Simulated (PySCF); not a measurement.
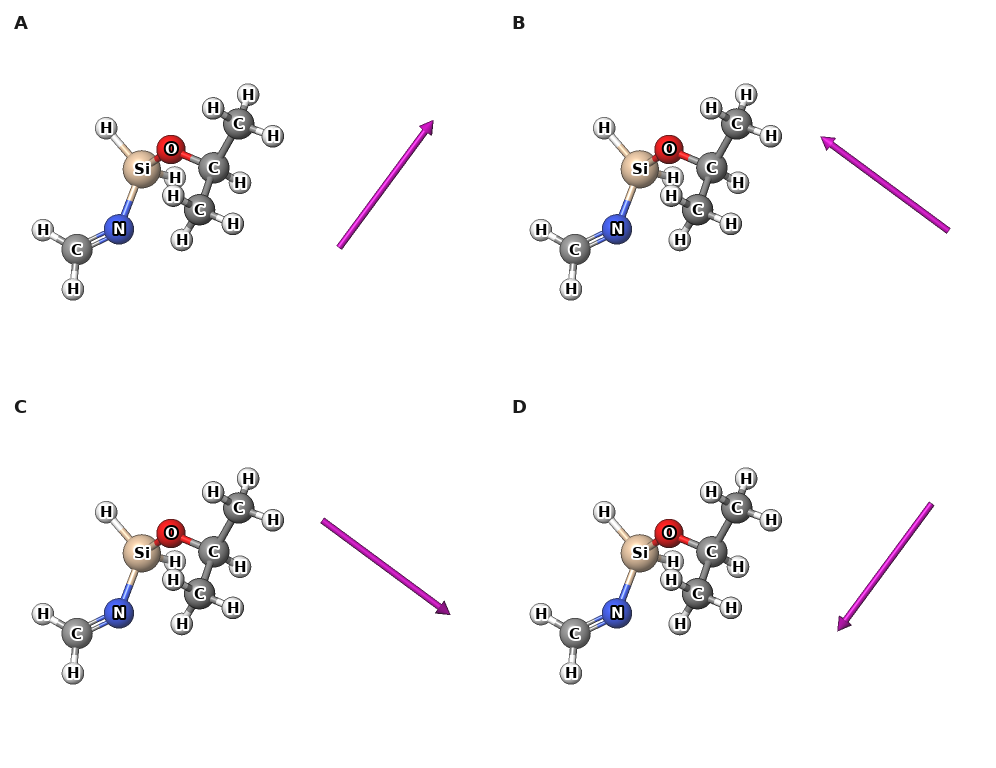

The same molecule four times, each with an arrow. The geometry was computed by an optimisation with GFN2-xTB. No frequency run is at hand to confirm it as a minimum. Properties computed with PBE0/def2-SVPD, gas phase (PySCF 2.14.0).

Which arrow points along the dipole moment, from the negative to the positive end?

Answer. D. The dipole moment is 1.02 D.

The geometry is semi-empirical. Around Si such bond lengths and angles can be off by a tenth of an ångström or more and by several degrees, and values that hang on the shape move with them.

Time and hardware: the TDDFT PBE0/def2-SVPD run behind this (18 atoms in its input) took 99 s of wall time on one thread of Arm Neoverse N1, with a peak memory of 0.88 GiB. The host was shared with other jobs, which can slow a run.
